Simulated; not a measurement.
CuH4OP (Cu(PH3)(OH))

The calculation's input:

```
crystal:
  periodic: [false, false, false]
  atoms:
    - {symbol: Cu, position_ang: [-0.030562, 0.052261, -0.950342]}
    - {symbol: P, position_ang: [-0.060547, 0.078288, 1.203233]}
    - {symbol: H, position_ang: [-0.770439, -0.914153, 1.908138]}
    - {symbol: H, position_ang: [-0.593772, 1.204891, 1.860317]}
    - {symbol: H, position_ang: [1.152493, -0.007994, 1.914608]}
    - {symbol: O, position_ang: [-0.078251, 0.150640, -2.742916]}
    - {symbol: H, position_ang: [0.381088, -0.563942, -3.193027]}
basis:
  gaussian: {orbitals: def2-TZVP, initial_orbitals: start.molden}
hamiltonian: {xc: pbe0, dispersion: d4}
scf: {omitted_lower_state_checks: [starts]}
output: {forces: true, orbitals: {seedname: orbitals}}
```

Launched as:

```sh
dft run in.yaml --threads 4 --pin off --events-out ev --progress --plain --max-ram 3916MiB
```

Geometry: B3LYP-D4/def2-TZVP.

All numbers below come from RKS PBE0-D4/def2-TZVP.

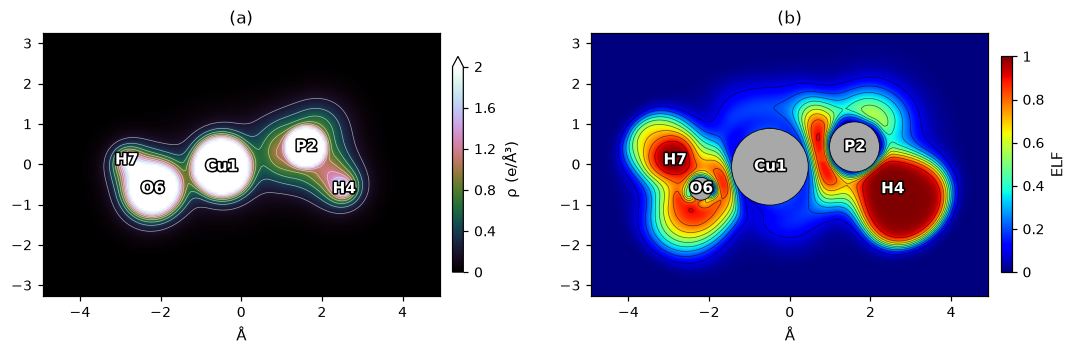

Figure 1. (a) electron density; (b) ELF on the plane of atoms Cu1, P2 and H4. Grey discs cover the atomic cores in the ELF map.

Read the bonding off the picture.

Answer. Atoms in the plane: Cu, P, H and O.
Cu–O (1.80 Å): the density is about 0.85 e/Å³ at the midpoint; the ELF peaks at about 0.85 in the valence shell of O, 0.6 Å from its nucleus, and is about 0.20 at the midpoint.
Cu–P (2.15 Å): ρ at the midpoint is about 0.66 e/Å³; the ELF peaks at about 0.85 between the atoms.
O–H (0.96 Å): ρ is about 3.7 e/Å³ halfway; the ELF climbs to about 1 towards the hydrogen, as it does in any bond to H; a covalent bond by its length.
P–H (1.41 Å): ρ at the midpoint is about 1.1 e/Å³; the ELF climbs to about 1 towards the hydrogen.

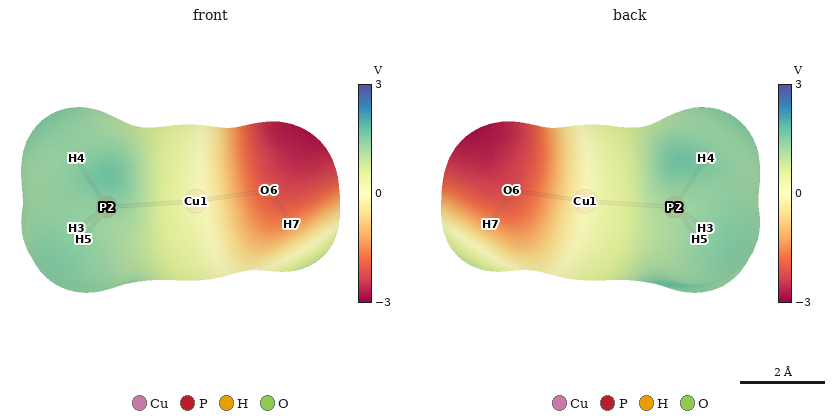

Figure 2. The electrostatic potential painted on the density surface at 0.002 e/bohr³, seen from the front and from behind; red is negative and blue positive.

Describe the electrostatic potential map.

Answer. The most negative region (about −2.8 V) lies over O6, the most positive (about +1.7 V) over P2. O6 is a likely acceptor of a hydrogen bond.

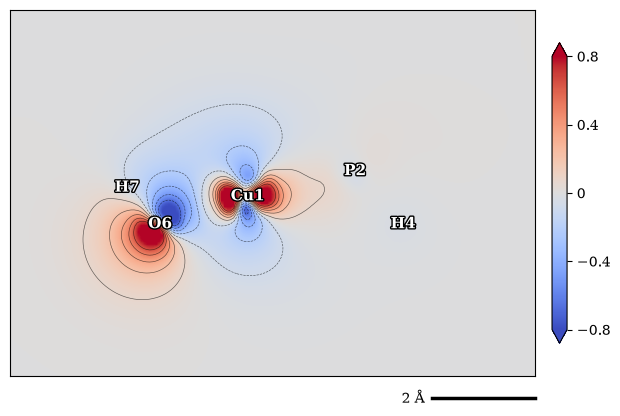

Figure 3. The HOMO−1 on the plane of atoms Cu1, O6 and H7 (values in Å⁻³ᐟ²; the overall sign is arbitrary).

What is the character of this orbital?

Answer. It lies mainly on Cu1 (about 50 %) and O6 (about 45 %). Its energy is −6.53 eV.

Run time: the PBE0-D4/def2-TZVP single point behind this (7 atoms in its input) took 2 s of wall time on 4 threads of Intel Xeon at 2.6 GHz. The host was shared with other jobs. The program was a development build.
